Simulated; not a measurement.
C2H4AlBO (SMILES BC#C[O][AlH2])

The calculation's input:

```
crystal:
  periodic: [false, false, false]
  atoms:
    - {symbol: B, position_ang: [-2.047032, 1.541565, 0.601884]}
    - {symbol: C, position_ang: [-0.844064, 0.868553, 0.048711]}
    - {symbol: C, position_ang: [0.141130, 0.316304, -0.403795]}
    - {symbol: O, position_ang: [1.174177, -0.240380, -0.897780]}
    - {symbol: Al, position_ang: [2.018705, -1.689035, -0.443347]}
    - {symbol: H, position_ang: [-2.641488, 1.059922, 1.522871]}
    - {symbol: H, position_ang: [-2.433232, 2.573068, 0.133160]}
    - {symbol: H, position_ang: [3.250841, -1.983583, -1.368409]}
    - {symbol: H, position_ang: [1.469463, -2.492714, 0.789606]}
basis:
  gaussian: {orbitals: def2-TZVPP}
hamiltonian: {xc: pbe0, dispersion: d4}
output: {orbitals: {seedname: orbitals}}
```

Run with:

```sh
dft run in.yaml --threads 2 --pin off --events-out ev --progress --plain --max-ram 4352MiB
```

Geometry: PBE0-D4/def2-TZVP.

These are results of an electronic-structure code, RKS PBE0-D4/def2-TZVPP, not measurements.

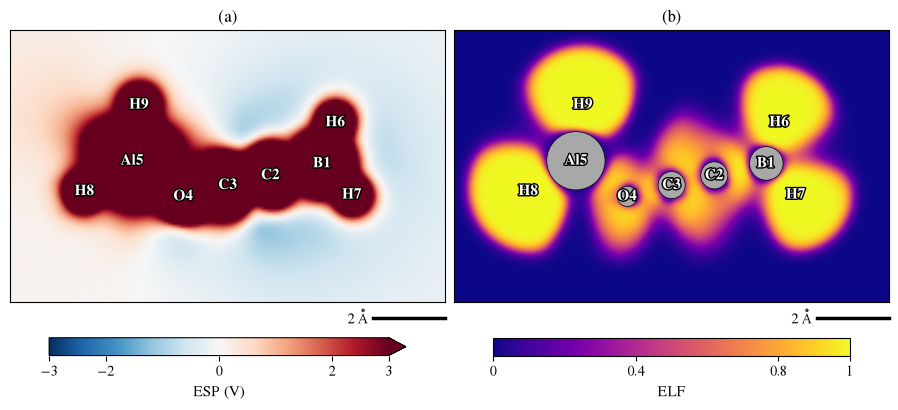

Figure 1. (a) molecular electrostatic potential; (b) ELF on the molecular plane. Grey discs cover the atomic cores in the ELF map.

Question: What do the fields say about this system?

Answer: The section cuts through B, C, O, Al and H sites. C–C (1.22 Å): the ELF peaks at about 0.80 between the atoms; a multiple bond. C–O (1.27 Å): the ELF peaks at about 0.85 between the atoms (a polar covalent bond). C–B (1.49 Å): the ELF peaks at about 0.95 between the atoms; a covalent bond. Al–O (1.74 Å): the ELF peaks at about 0.90 in the valence shell of O, 0.6 Å from its nucleus, and is about 0.45 at the midpoint. B–H (1.20 Å): the ELF climbs to about 1 towards the hydrogen, as it does in any bond to H; a covalent bond by its length. The ELF also peaks beside O4, away from the bonds: lone-pair regions. In this plane, outside the dense part of the molecule, the potential is most negative (−1.1 V) near C2.

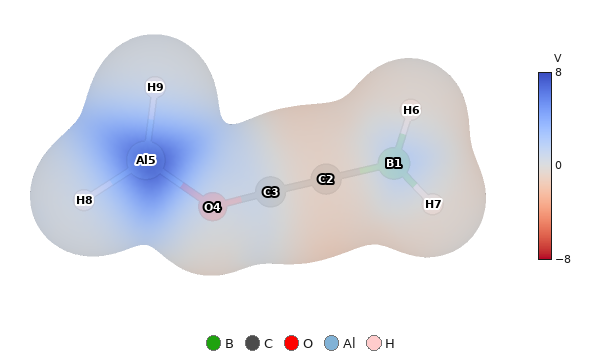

Figure 2. The electrostatic potential painted on the density surface at 0.004 e/bohr³, seen across its widest extent; red is negative and blue positive.

Question: Describe the electrostatic potential map.

Answer: The most negative region (about −1.1 V) lies over C2 and C3, the most positive (about +6.9 V) over Al5.

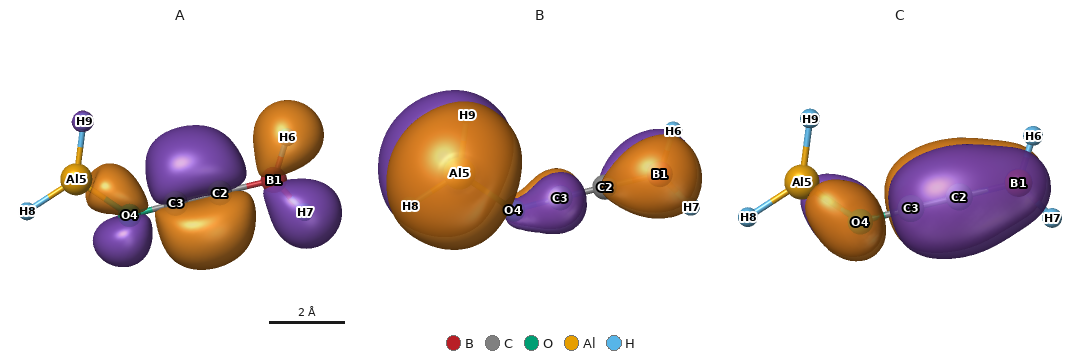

Figure 3. Three frontier orbitals at ±0.06 Å⁻³ᐟ² (orange and purple are the two phases), in no order.

Question: Which picture is the HOMO−1, the HOMO and the LUMO?

Answer: C is the HOMO−1 (−7.66 eV). By Hirshfeld shares it lies mainly on C2 (about 45 %), C3 (about 25 %), O4 (about 15 %) and B1 (about 10 %); it changes sign across the molecular plane (π type); π-bonding across C2–C3; π-antibonding (a node) across C3–O4. A is the HOMO (−6.87 eV). By Hirshfeld shares it lies mainly on C2 (about 35 %), C3 (about 30 %), O4 (about 15 %) and B1 (about 10 %); it is symmetric in the molecular plane (an in-plane orbital: σ, lone-pair or in-plane π type). B is the LUMO (−2.06 eV). By Hirshfeld shares it lies mainly on Al5 (about 65 %) and B1 (about 10 %); it changes sign across the molecular plane (π type).

Question: What is the HOMO–LUMO gap?

Answer: 4.81 eV between the orbital energies.

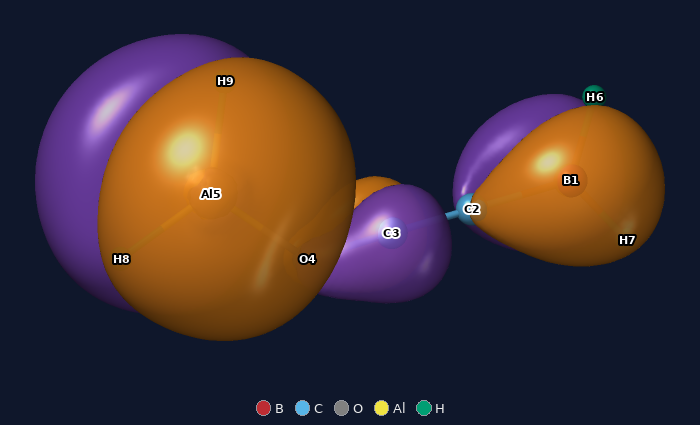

Figure 4. The LUMO at ±0.06 Å⁻³ᐟ² (orange and purple are the two phases), seen at a tilt.

Question: Where does this orbital lie, and at what energy?

Answer: Its weight (Hirshfeld) is mainly on Al5 (about 65 %) and B1 (about 10 %); it changes sign across the molecular plane (π type). Its energy is −2.06 eV.

The PBE0-D4/def2-TZVPP single point behind this (9 atoms in its input) took 3.6 s (wall time) on 2 threads of Arm Neoverse V1. The host was shared, so the time is rough. The program was a development build.
